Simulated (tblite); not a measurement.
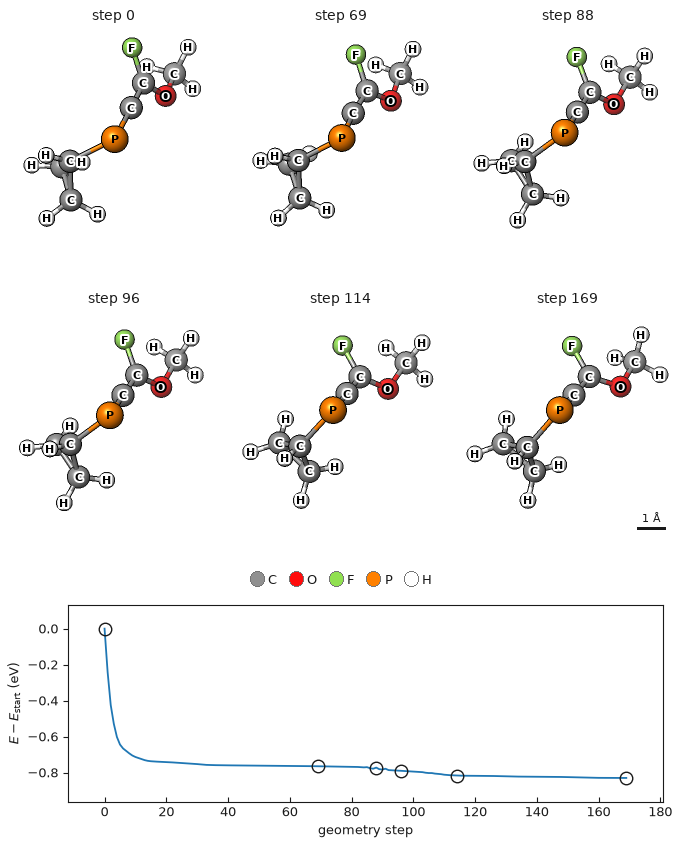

Frames of a relaxation of C6H8FOP, marked on the history of the run. A ball-and-stick model, seen from a free direction.

Computed with GFN2-xTB geometry optimisation, gas phase (tblite 0.8.0). 

**What happens along the run?**

The atom that moves furthest after the best rigid fit is an H atom (1.56 Å). By element the largest moves are H 1.56 Å, F 1.29 Å, C 0.71 Å, P 0.57 Å, O 0.28 Å. Near-neighbour distances that change, for instance: C–H 1.125 → 1.080 Å, C–C 1.531 → 1.490 Å, C–P 1.667 → 1.635 Å, C–O 1.440 → 1.414 Å. Among the angles between lasting bonds that change: C–P–C 115.3° → 101.8°, C–C–P 178.6° → 165.4°, O–C–F 126.9° → 113.9°. Groups turn about C–P by about 65°, C–O by about 20°. After 169 geometry steps the energy has fallen by 0.830 eV. The run took 1.2 s on 1 thread of Arm Neoverse V1 (shared host). From step 0 to 69: the F atom moves most (0.47 Å), energy −0.765 eV. From step 69 to 88: H atoms move most (0.60 Å), energy −0.008 eV. From step 88 to 96: the F atom moves most (0.08 Å), energy −0.018 eV. From step 96 to 114: an H atom moves most (0.59 Å), energy −0.026 eV. From step 114 to 169: H atoms move most (0.40 Å), energy −0.013 eV.
